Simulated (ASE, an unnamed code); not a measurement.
**Σ9 (114)[1-10] symmetric tilt boundary in a ScS-YS solid solution (72 atoms): cheaper and dearer calculations compared**

Aim: see how far forces, energy and pressure of Σ9 (114)[1-10] symmetric tilt boundary in a ScS-YS solid solution (72 atoms) move when the settings change, and what each change costs. A setting counts as converged where the r.m.s. difference of forces stays under 1 % of the r.m.s. force.

Calculated with the unnamed code; Kohn-Sham DFT, PBE, PAW (set soft_2), plane waves.

### 1. The starting structure

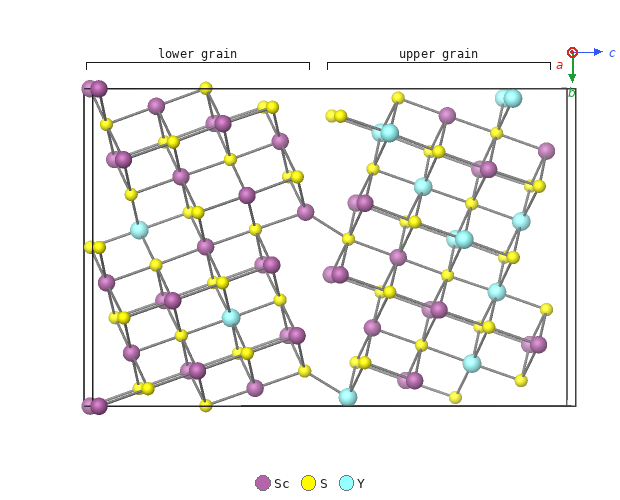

The cell as given, from the side, with the c axis across the page (scandium purple, sulfur yellow, yttrium light teal). Some periodic images of atoms are drawn too.

The cell holds 72 atoms: 26 Sc, 36 S and 10 Y. Its edges and angles: a = 3.716 Å, b = 15.765 Å, c = 24.155 Å, α = 90.0°, β = 90.0°, γ = 90.0°. It derives from ScS and YS. Rock-salt ScS lattice (a = 5.255 Å, the value set for the mixture); two grains mirrored in (114), tilt axis [1-10], misorientation 38.94 deg; 1 x 1 boundary periods, 1 lattice periods a grain, two boundaries a cell, upper grain shifted by [0, 0.586] of the boundary cell and opened by 0.93 Å, no atom removed; 10 of 36 Sc sites given to Y at random (lattice constant by Vegard's rule between ScS and YS); not relaxed, displaced by a Gaussian of 0.02 Å. Regions: lower grain, 36 atoms (16 Sc, 18 S and 2 Y); upper grain, 36 atoms (10 Sc, 18 S and 8 Y).

Coordinates:

```xyz
72
Lattice="3.7159 0.0000 0.0000 0.0000 15.7650 0.0000 0.0000 0.0000 24.1551" Properties=species:S:1:pos:R:3 pbc="T T T"
Sc    1.8348    9.6351    0.6104
S     0.0094   11.3735    1.2524
Sc    1.8920   13.1263    1.8520
S     3.7096   14.8929    2.4614
Sc    0.0027   15.7644    0.0060
S     1.8700    1.7685    0.6012
Sc    3.6981    3.5180    1.2375
S     1.8589    5.2497    1.8372
Y     0.0449    7.0227    2.4619
S     1.8463    8.7597    3.0882
Sc    3.6896   10.5247    3.6989
S     1.8594   12.2576    4.3455
Sc    0.0144   14.0083    4.9356
S     1.8976   15.7406    5.5719
Sc    1.8489    0.8713    3.1001
S     3.6764    2.6471    3.7327
Sc    1.8541    4.3699    4.3293
S     0.0238    6.1416    4.9578
Sc    1.8719    7.8499    5.5600
S     3.7133    9.6356    6.1900
Y     1.8465   11.3809    6.8359
S     3.6926   13.1412    7.4270
Sc    1.8518   14.8806    8.0376
S     0.0349    0.9150    8.6881
Sc    3.7135    1.7291    6.2141
S     1.8491    3.5165    6.8013
Sc    3.6709    5.2945    7.4190
S     1.8388    6.9883    8.0560
Sc    0.0120    8.7516    8.6478
S     1.8510   10.4927    9.2884
Sc    0.0132   12.2628    9.9147
S     1.8334   14.0186   10.5207
Sc    1.8510    2.6156    9.2934
S     3.7054    4.3760    9.9275
Sc    1.8700    6.1318   10.5618
S     0.0022    7.8762    0.0227
Sc    1.8612    3.1026   22.6106
S     3.7143    4.8444   22.0302
Y     1.8498    6.5981   21.3502
S     0.0071    8.3785   20.7292
Sc    3.6937    9.2403   12.0691
S     1.8704   10.9745   22.6111
Sc    0.0064   12.7140   21.9937
S     1.8538   14.5018   21.3456
Y     3.6848    0.4816   20.7188
S     1.8604    2.2151   20.1188
Sc    0.0192    4.0098   19.4956
S     1.8172    5.7164   18.8794
Y     0.0067    7.4888   18.2818
S     1.8374    9.2827   17.6697
Y     1.8677   10.1013   20.1325
S     0.0032   11.8408   19.5028
Y     1.8830   13.6522   18.8828
S     0.0488   15.3436   18.2707
Sc    1.8810    1.3477   17.6494
S     3.6813    3.1270   17.0093
Y     1.8783    4.8745   16.4383
S     3.7026    6.6218   15.8052
Sc    1.8489    8.3818   15.1940
S     3.7041   10.1021   14.5549
Sc    3.7075   10.9832   17.0199
S     1.8729   12.7444   16.3629
Sc    3.7073   14.4995   15.7994
S     1.8259    0.4674   15.1960
Y     3.6918    2.1961   14.5517
S     1.8769    3.9904   13.9363
Sc    3.6892    5.6845   13.3165
S     1.8388    7.4721   12.7106
Sc    1.8753   11.8819   13.9017
S     3.6839   13.6038   13.3107
Y     1.8547   15.3305   12.6814
S     0.0225    1.3594   12.0940
```

What the set-up can't give: The cell is under 6 Å thick along one periodic direction, so every atom has periodic images of itself close by, which move with it. The host structure and its lattice constant were typed by rule, without a check against the phase diagram.

### 2. Plane-wave single point

This run is the reference for what follows, at a cutoff of 420 eV.

input.yaml

```yaml
crystal:
  lattice:
    - [3.71585, 0.0, 0.0]
    - [0.0, 15.765, 0.0]
    - [0.0, 0.0, 24.15508]
  atoms:
    - { symbol: Sc, position: [0.49379, 0.61117, 0.02527] }
    - { symbol: S, position: [0.00252, 0.72144, 0.05185] }
    - { symbol: Sc, position: [0.50916, 0.83262, 0.07667] }
    - { symbol: S, position: [0.99831, 0.94468, 0.1019] }
    [... 62 atom lines left out ...]
    - { symbol: Sc, position: [0.99284, 0.36058, 0.55129] }
    - { symbol: S, position: [0.49486, 0.47397, 0.52621] }
    - { symbol: Sc, position: [0.50468, 0.75369, 0.57552] }
    - { symbol: S, position: [0.99141, 0.86291, 0.55105] }
    - { symbol: "Y", position: [0.49914, 0.97244, 0.525] }
    - { symbol: S, position: [0.00606, 0.08623, 0.50068] }
kpoints:
  mp_grid: { grid: [4, 1, 1] }
hamiltonian:
  xc: pbe
scf:
  occupations: { method: gaussian, width: 0.025 }
output:
  forces: true
  stress: true
  populations: true
  dos:
    method: { smearing: { sigma: 0.15 } }
    de: 0.1
    projected:
      site_lists:
        S: [S]
        Sc: [Sc]
        "Y": ["Y"]
        lower_grain: [0, 1, 2, 3, 4, 5, 6, 7, 8, 9, 10, 11, 12, 13, 14, 15, 16, 17, 18, 19, 20, 21, 22, 23, 24, 25, 26, 27, 28, 29, 30, 31, 32, 33, 34, 35]
        upper_grain: [36, 37, 38, 39, 40, 41, 42, 43, 44, 45, 46, 47, 48, 49, 50, 51, 52, 53, 54, 55, 56, 57, 58, 59, 60, 61, 62, 63, 64, 65, 66, 67, 68, 69, 70, 71]
  eigenvalues: true
  write_density: true
  write_potential: true
  volumetric_format: npy
  elf: true
```

Command:

```sh
> dft run input.yaml --threads 4 --pin off --max-ram 8192MiB --backend cpu --events-out ev --progress --plain --runs-dir out
```

Numbers of over 12 decimals in the logs are rounded to 6 here.

Output:

```text
Engine: dft, x86_64-unknown-linux-gnu
Pseudopotentials: kind: paw
Pseudopotential: Sc, paw, valence charge 11, recommended cutoff 420 eV (normal), Sc.paw
Pseudopotential: S, paw, valence charge 6, recommended cutoff 420 eV (normal), S.paw
Pseudopotential: Y, paw, valence charge 11, recommended cutoff 420 eV (normal), Y.paw
Functional definition: PBE
  parameter kappa = 0.804
  parameter beta = 0.066725
  exchange = pbe_x(kappa = kappa, mu = beta*pi^2/3)
  correlation = pbe_c(beta = beta)
Crystal: 72 atoms, lattice volume = 1415.014 Å³
Basis set: ecut = 420 eV, 27621 PW (Γ), exchange–correlation on 50×216×324 points (8 copies of the dense FFT grid, shifted against one another)
Bands: 378, of which v1, the nominal top of the filled ones, is band 306 counted from 1 (305 counted from 0)
Symmetry: 1 space group operations
Space group: P1 (ITA 1), of the structure as read, at distance tolerance 1.1e-4 Å
k-points: 3 of 4 (time reversal used)
Non-local potential: Sc, projectors of the file, l = 0: 3, l = 1: 2, l = 2: 3, l = 3: 1
Non-local potential: S, projectors of the file, l = 0: 2, l = 1: 2, l = 2: 2
Non-local potential: Y, projectors of the file, l = 0: 3, l = 1: 2, l = 2: 2, l = 3: 1
PAW form: soft (Blöchl's): semilocal exchange-correlation on the pseudo side does not see the compensation charge
PAW one-centre angular grid: Sc, 590 points (default); XC on 64 Gauss nodes
PAW one-centre angular grid: S, 110 points (default); XC on 64 Gauss nodes
PAW one-centre angular grid: Y, 590 points (default); XC on 64 Gauss nodes
Initial density: superposition of atomic densities (neutral atoms: chi_scale 0, normalization atom), corrected by the library's trained network
Initial wavefunctions: pseudopotential atomic-orbital guess
Functional: x = pbe(κ = 0.804, μ = 0.219515), c = pbe(β = 0.066725)
SCF iter   1: F=—  HF=-126620.454732 eV  |F-HF|=—  |Δ(HF+E_count)|=         —  Δρ=3.69e-3  dr2=1.12e0  ethr=1.77e-3  ⟨swp⟩=7.7  Hψ=4738  notcnv=0  defer=31
preconditioner: auto → Kerker (q_TF=auto, 2.373 Å⁻¹)  [metal: Δε(μ)=0.024 eV  Ē_g=7.634 eV  σ=0.025 eV  W_gap=0.49  n_scr=330 (ndim 8)  ℏωp=17.8 eV  f_vac=0.004  D(μ)=40.54/eV (n_scr^D=288)]
SCF iter   2: F=—  HF=-126620.396788 eV  |F-HF|=—  |Δ(HF+E_count)|=   5.79e-2  Δρ=1.86e-3  dr2=3.50e-1  ethr=1.83e-4  ⟨swp⟩=2.0  Hψ=1317  notcnv=0  defer=126
SCF iter   3: F=—  HF=-126620.380158 eV  |F-HF|=—  |Δ(HF+E_count)|=   1.66e-2  Δρ=4.79e-4  dr2=3.67e-2  ethr=5.73e-5  ⟨swp⟩=2.0  Hψ=1057  notcnv=0  defer=170
SCF iter   4: F=—  HF=-126620.377446 eV  |F-HF|=—  |Δ(HF+E_count)|=   2.71e-3  Δρ=1.94e-4  dr2=6.76e-3  ethr=6.00e-6  ⟨swp⟩=2.0  Hψ=1049  notcnv=0  defer=170
SCF iter   5: F=—  HF=-126620.376897 eV  |F-HF|=—  |Δ(HF+E_count)|=   5.49e-4  Δρ=9.22e-5  dr2=1.40e-3  ethr=1.10e-6  ⟨swp⟩=2.0  Hψ=1071  notcnv=0  defer=170
SCF iter   6: F=—  HF=-126620.376798 eV  |F-HF|=—  |Δ(HF+E_count)|=   9.90e-5  Δρ=4.01e-5  dr2=2.14e-4  ethr=2.28e-7  ⟨swp⟩=2.0  Hψ=1106  notcnv=0  defer=170
SCF iter   7: F=—  HF=-126620.376774 eV  |F-HF|=—  |Δ(HF+E_count)|=   2.37e-5  Δρ=1.77e-5  dr2=2.67e-5  ethr=3.49e-8  ⟨swp⟩=2.0  Hψ=1147  notcnv=0  defer=170
SCF iter   8: F=—  HF=-126620.377470 eV  |F-HF|=—  |Δ(HF+E_count)|=   6.96e-4  Δρ=6.99e-6  dr2=3.84e-6  ethr=4.36e-9  ⟨swp⟩=2.0  Hψ=1446  notcnv=0  defer=170
SCF iter   9: F=—  HF=-126620.377470 eV  |F-HF|=—  |Δ(HF+E_count)|=   1.54e-7  Δρ=2.54e-6  dr2=7.70e-7  ethr=6.27e-10  ⟨swp⟩=2.0  Hψ=1160  notcnv=0  defer=170
SCF iter  10: F=—  HF=-126620.377470 eV  |F-HF|=—  |Δ(HF+E_count)|=   2.42e-8  Δρ=1.09e-6  dr2=1.43e-7  ethr=1.26e-10  ⟨swp⟩=2.0  Hψ=1115  notcnv=0  defer=170
SCF iter  11: F=-126620.377470 eV  HF=-126620.377470 eV  |F-HF|=1.97e-8  |Δ(HF+E_count)|=   2.49e-9  Δρ=5.08e-7  dr2=2.58e-8  ethr=1.63e-11  ⟨swp⟩=19.0  Hψ=7646  notcnv=0
SCF 1 converged in 11 iterations: F = -126620.377470 eV  dr2 = 2.58e-8
  greatest PAW one-centre occupation: 0.998 electrons in one spin orbital (limit 2), on the Sc atom at site 0 (counted from 0), in its partial waves of l = 0
SCF converged after 11 iterations
Free energy (F): -126620.377470 eV
Harris-Foulkes:  -126620.377470 eV  (|F-HF|=1.97e-8)
Internal energy: -126620.365370 eV  (E = F + TS)
E sigma→0 (E₀):  -126620.371420 eV
Entropy (-TS):   -0.012101 eV (-0.168 meV/atom)
Fermi energy:    11.160873 eV
--- Per-component energies (eV) ---
  E_band       = -4691.532719
  E_kinetic    = 13854.523031
  E_local      = -33339.862505  (includes V_loc(G=0)·N_el)
  E_nonlocal   = 3657.597864
  E_hartree    = 11746.165397
  E_xc         = -8034.412371
  E_vxc        = -8622.414066  (∫ρ·V_xc dr)
  E_paw        = -74712.212040  (= ΣΔE_a)
  E_vpaw       = -3733.709956  (= ΣTr[D̂ρ^β])
  E_aug_tail   = 0.000326  (compensation charges beyond the density's cutoff)
  E_ewald      = -39792.165071
  E_smearing   = -0.012101  (= −TS)
  E_closure    = -0.000000  (closes the sum)
  Σ components = -126620.377470   (vs F -126620.377470, Δ=0.00e0)
--- Forces (eV/Å), atoms counted from 1 ---
  atom   1  Sc     0.12672443    -0.35073878    -0.12019578
  atom   2  S     -0.03729138     0.18527517     0.21702426
  atom   3  Sc    -0.16128022    -0.11025546     0.06928590
  atom   4  S      0.11205451    -0.09592796    -0.10387814
  atom   5  Sc     0.05422480     0.48493298     0.27667608
  atom   6  S     -0.14529584    -0.19783448     0.26505425
  atom   7  Sc     0.12778045    -0.39380230     0.57712774
  atom   8  S      0.13401775    -0.89928800    -0.38915263
  atom   9  Y     -0.50905999    -0.36672638    -0.26848619
  atom  10  S      0.30360752     1.23418684     0.48340309
  atom  11  Sc     0.11068039    -0.15166500     0.15255071
  atom  12  S     -0.02480003     0.38750107    -1.00657069
  atom  13  Sc     0.03175141     0.18915962     0.01557480
  atom  14  S     -0.26966831     0.20173861    -0.04227710
[...]
atom  71  Y     -0.06704080     1.07965634    -0.07296148
  atom  72  S     -0.13972314     0.22450770    -0.71676929
  max |Σ_I F_I| component: 4.45e-5 eV/Å
--- Stress (GPa, compression-positive) ---
        1.817657      -0.064367       0.037913
       -0.064367       1.901346       0.029632
        0.037913       0.029632       3.228990
  P = ⅓ Tr σ = 2.3160 GPa (23.160 kbar)
--- Band table (eV) ---
  k-point 0: bands = ["-39.6757", "-39.4675", "-39.4145", "-39.3979", [... 362 levels ...], "12.5995", "12.6060", "12.6112", "12.6346", "12.6423", "12.6487", "12.6798", "12.7024", "12.7152", "12.7556", "12.7601", "12.7858"]
  k-point 1: bands = ["-39.6736", "-39.4654", "-39.4124", "-39.3958", [... 362 levels ...], "12.7992", "12.8330", "12.8391", "12.8506", "12.8751", "12.8807", "12.9118", "12.9284", "12.9479", "12.9579", "12.9741", "12.9936"]
  k-point 2: bands = ["-39.6715", "-39.4633", "-39.4103", "-39.3938", [... 362 levels ...], "13.0575", "13.0713", "13.0809", "13.0972", "13.1036", "13.1062", "13.1143", "13.1174", "13.1226", "13.1491", "13.1572", "13.1629"]
--- Löwdin populations: 72 sites ---
  site symbol       q [e]
     0     Sc     10.2485
     1      S      6.4780
     2     Sc     10.4480
[...]
71      S      6.4382
  spilling = 0.006435 (of n_electrons = 612.000000)
```

The job ended after 36 s (4 threads of AMD EPYC 9R45, shared host; peak memory 4.4 GiB).

The column dr2 measures how far the density is from self-consistency, as an energy; F and HF (Harris–Foulkes) agree once it is small.

The program notes that it cut back its work space to fit the memory limit.

Read from the output:

| Property | Result |
| --- | --- |
| free energy | -126620.3775 eV |
| free energy per atom | -1758.6164 eV/atom |
| SCF cycles | 11 |
| pressure | 2.316 GPa |
| r.m.s. force component | 0.4971 eV/Å |
| longest force | 2.215 eV/Å |
| Fermi energy | 11.16 eV |
| levels partly filled by over 2 per cent | 4 |
| spilling of the projection | 0.006435 |

The r.m.s. force component of 0.50 eV/Å and the pressure of 2.3 GPa set the scale for the differences below.

### 3. Cutoff 350 eV

A lower cutoff means fewer plane waves; the question is what that does to the forces. It goes from 420 to 350 eV.

input.yaml: that of step 2 with these lines changed.

```diff
@@ -18,3 +18,3 @@
   dos:
-    method: { smearing: { sigma: 0.15 } }
+    method: { smearing: { sigma: 0.1 } }
     de: 0.1
@@ -28,5 +28,3 @@
   eigenvalues: true
-  write_density: true
-  write_potential: true
-  volumetric_format: npy
-  elf: true
+basis:
+  ecutwfc: "350 eV"
```

Output:

```text
Warning: basis.ecutwfc = 350 eV is below the records' recommended 420 eV, and the density's cutoff is lower with it unless basis.ecutrho_ratio is high enough to keep the records' density cutoff: compare with a run at a higher cutoff
[...]
Crystal: 72 atoms, lattice volume = 1415.014 Å³
Basis set: ecut = 350 eV, 21123 PW (Γ), exchange–correlation on 48×200×300 points (8 copies of the dense FFT grid, shifted against one another)
Bands: 378, of which v1, the nominal top of the filled ones, is band 306 counted from 1 (305 counted from 0)
Symmetry: 1 space group operations
[...]
k-points: 3 of 4 (time reversal used)
[...]
SCF iter   1: F=—  HF=-126620.383577 eV  |F-HF|=—  |Δ(HF+E_count)|=         —  Δρ=3.68e-3  dr2=1.12e0  ethr=1.77e-3  ⟨swp⟩=7.3  Hψ=4592  notcnv=0  defer=48
[...]
SCF iter  10: F=—  HF=-126620.303401 eV  |F-HF|=—  |Δ(HF+E_count)|=   2.34e-8  Δρ=1.09e-6  dr2=1.47e-7  ethr=1.19e-10  ⟨swp⟩=2.0  Hψ=1115  notcnv=0  defer=170
SCF iter  11: F=-126620.303401 eV  HF=-126620.303401 eV  |F-HF|=1.75e-8  |Δ(HF+E_count)|=   2.43e-9  Δρ=5.01e-7  dr2=2.33e-8  ethr=1.63e-11  ⟨swp⟩=14.0  Hψ=4577  notcnv=0
SCF 1 converged in 11 iterations: F = -126620.303401 eV  dr2 = 2.33e-8
[...]
SCF converged after 11 iterations
Free energy (F): -126620.303401 eV
[...]
Internal energy: -126620.291304 eV  (E = F + TS)
E sigma→0 (E₀):  -126620.297352 eV
Entropy (-TS):   -0.012096 eV (-0.168 meV/atom)
Fermi energy:    11.161289 eV
[...]
Σ components = -126620.303401   (vs F -126620.303401, Δ=0.00e0)
--- Forces (eV/Å), atoms counted from 1 ---
  atom   1  Sc     0.12665313    -0.35078607    -0.12055452
  atom   2  S     -0.03727974     0.18528406     0.21750411
  atom   3  Sc    -0.16121352    -0.11021636     0.06882895
  atom   4  S      0.11208406    -0.09585523    -0.10357953
[...]
atom  72  S     -0.13973658     0.22450807    -0.71648460
  max |Σ_I F_I| component: 1.96e-5 eV/Å
--- Stress (GPa, compression-positive) ---
        1.821050      -0.064376       0.037932
       -0.064376       1.902352       0.029653
        0.037932       0.029653       3.232199
  P = ⅓ Tr σ = 2.3185 GPa (23.185 kbar)
--- Band table (eV) ---
[...]
--- Löwdin populations: 72 sites ---
  site symbol       q [e]
     0     Sc     10.2486
     1      S      6.4780
     2     Sc     10.4480
[...]
71      S      6.4382
  spilling = 0.006430 (of n_electrons = 612.000000)
```

The job ended after 26 s (4 threads; peak memory 4.3 GiB).

The program notes that the cutoff lies under the one recommended for these potentials.

Forces differ from the reference by 0.18 meV/Å r.m.s., 0.036 % of their size, well within a tolerance of 1 %; the energy by +1.0 meV/atom.

### 4. Support functions medium

With localised support functions most steps grow linearly with size, though the diagonalisation grows faster unless the density matrix is cut; this run measures error and cost at this size. The level medium gives here a grid of 18×72×108 points and a radius of 4.02 Å.

This step: Kohn-Sham DFT, PBE, PAW (set soft_2), localised support functions (medium) (unnamed code).

input.yaml, the sections that differ from step 3:

```yaml
scf:
  occupations: { method: gaussian, width: 0.025 }
  eigensolver: { kind: { support_functions: { accuracy: medium } } }
  mixing: { beta: 0.2 }
  max_iter: 150
output:
  forces: true
  stress: true
# crystal, kpoints, hamiltonian: as in step 3
# basis: removed
```

Output:

```text
Warning: scf.eigensolver.kind.support_functions: disabling space-group detection — the functions' gradient is summed over unrotated k-points, so no spatial operation reduces the k-mesh or symmetrises the density; time reversal is kept, so that k and −k are solved as one point where they differ and the mesh holds both, and exact exchange and, on two spinor components, a DFT+U term hold to it where the run has them: [...]
settings of this run that can trade accuracy for cost: scf.eigensolver.kind.support_functions [...]
[...]
Crystal: 72 atoms, lattice volume = 1415.014 Å³
Basis set: ecut = 420 eV, 27621 PW (Γ), exchange–correlation on 50×216×324 points (8 copies of the dense FFT grid, shifted against one another)
Bands: 368, of which v1, the nominal top of the filled ones, is band 306 counted from 1 (305 counted from 0)
Symmetry: 1 space group operations
k-points: 3 of 4 (time reversal used)
[...]
Eigensolver: Support functions (medium, 18×72×108 points, laid for a spacing of at most 0.246777 Å, radius 4.022510 Å, 3 species' potentials softened for the grid, 3 wholly corrected for its errors in the mean over positions, 3 with the egg-box correction, energy correction by stochastic trace)
[...]
SCF iter   1: F=—  HF=-126628.780807 eV  |F-HF|=—  |Δ(HF+E_count)|=         —  Δρ=6.08e-2  dr2=9.18e2  ethr=1.00e-1
[...]
SCF iter  28: F=—  HF=-126620.378303 eV  |F-HF|=—  |Δ(HF+E_count)|=   1.66e-3  Δρ=9.92e-6  dr2=2.44e-6  ethr=1.41e-9  κ⁻¹=4.1e-5(r=7)
SCF iter  29: F=-126620.379729 eV  HF=-126620.379729 eV  |F-HF|=1.10e-7  |Δ(HF+E_count)|=   1.43e-3  Δρ=6.69e-6  dr2=9.26e-7  ethr=3.99e-10
SCF 1 converged in 29 iterations: F = -126620.406985 eV  dr2 = 9.26e-7
[...]
SCF converged after 29 iterations
Stability not checked: this state was not tested for a lower state beside it, because the mixer in use, unlike msr1, does not test its closes by its own steps (another_mixer; see scf.mixing.algorithm and scf.lower_state_search)
Free energy (F): -126620.406985 eV
[...]
Internal energy: -126620.395009 eV  (E = F + TS)
E sigma→0 (E₀):  -126620.400997 eV
Entropy (-TS):   -0.011976 eV (-0.166 meV/atom)
Fermi energy:    11.161304 eV
[...]
Σ components = -126620.406985   (vs F -126620.406985, Δ=0.00e0)
--- Forces (eV/Å), atoms counted from 1 ---
  atom   1  Sc     0.12672106    -0.35085027    -0.12114097
  atom   2  S     -0.03730021     0.18492899     0.21700183
  atom   3  Sc    -0.16121643    -0.11111052     0.06980614
  atom   4  S      0.11194768    -0.09604401    -0.10383103
[...]
atom  72  S     -0.13956853     0.22415750    -0.71686331
  max |Σ_I F_I| component: 3.47e-3 eV/Å
--- Stress (GPa, compression-positive) ---
        1.819774      -0.064349       0.037800
       -0.064349       1.903999       0.029753
        0.037800       0.029753       3.228657
  P = ⅓ Tr σ = 2.3175 GPa (23.175 kbar)
--- Band table (eV) ---
[...]
guard bands above this table: 53 of the run's 368 bands (output.publish_guard_bands: true publishes all)
[...]
```

Wall time 1.9 min (4 threads); peak memory 2.8 GiB.

The program notes that the band table was not solved further than the SCF left it and it switched symmetry off.

Keys that differ from the reference: support_functions.accuracy = "medium", scf.max_iter = 150 and scf.mixing.beta = 0.2.

Forces differ from the reference by 0.54 meV/Å r.m.s., 0.11 % of their size, well within a tolerance of 1 %; the energy by -0.41 meV/atom. It took 1.9 min and 29 cycles; the reference's time can't be set against it, since the two runs asked for unlike analyses.

(Continued in part 2 of 3.)

[Logs are printed without paths, hosts, clocks, repeated set-up lines and the standing remarks that a program may print on its own settings, such as how far it seeks lower states.]

[Hosts, paths, dates, database ids (printed as entryN), source tags and the programs' standing remarks are cut or masked in the printed files.]
